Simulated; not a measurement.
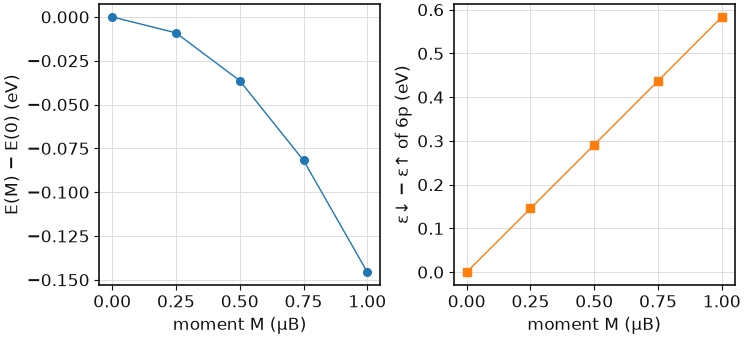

For At in [Xe] 4f14 5d10 6s2 6p5, the spin moment of the 6p shell is fixed at a series of values. Level of theory: scalar-relativistic Kohn-Sham, PBE, spin-polarised, spherical densities, finite nucleus. Computed with the in-house radial solver. The plot shows the energy and the exchange splitting.

Q: Describe both curves.

A: The energy falls with the moment, to −0.146 eV at M = 1 μB, the largest moment run; with one electron or hole in the shell the exact energy would hardly depend on M, so most of the fall is the functional's fractional-spin error. A fit E = −I M²/4 gives an exchange integral I of about 0.58 eV, and the exchange splitting grows nearly in proportion to M, to 0.583 eV (0.58 eV per μB).

Time and hardware: 5 timed runs behind this took 0.39 s of wall time each, on one thread (processor not recorded).
